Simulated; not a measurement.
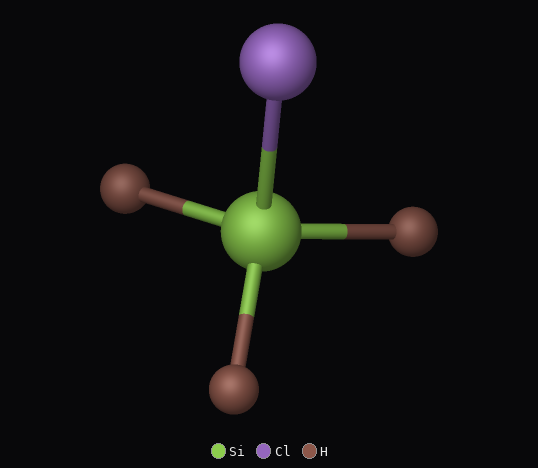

Every bond is drawn as one stick, whatever its order.

The geometry was computed by an optimisation with PBE0-D4/def2-TZVP. No frequency run is at hand to confirm it as a minimum.

Count the atoms of each element.

ClH₃Si, 5 atoms: 1 chlorine, 3 hydrogen and 1 silicon.

How many sets of symmetry-equivalent atoms are there?

3: 1 Si, 1 Cl, 3 H.

How many bonds of each kind are drawn?

3 Si–H, 1 Cl–Si. Sticks follow a distance rule.

Give the symmetry (Schoenflies symbol).

C3v.

Cost: the PBE0-D4/def2-TZVP relaxation behind this (5 atoms in its input) needed 2.5 s on 4 threads (processor not recorded). The program was a development build.
